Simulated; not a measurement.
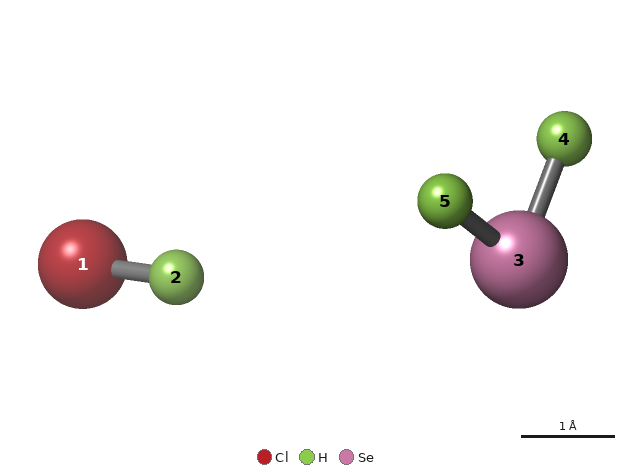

Figure made from data computed with an electronic-structure code.

Geometry: a pair of rigid molecules at a changed separation.

Estimate the angles H4–Se3–H5.

```csv
angle,degrees
H4–Se3–H5,91.2
```

The PBE-D4/def2-TZVPPD run behind this (5 atoms in its input) needed 1.4 s (wall time) on 2 threads of Arm Neoverse V1. The host was shared with other jobs. The program was a development build.
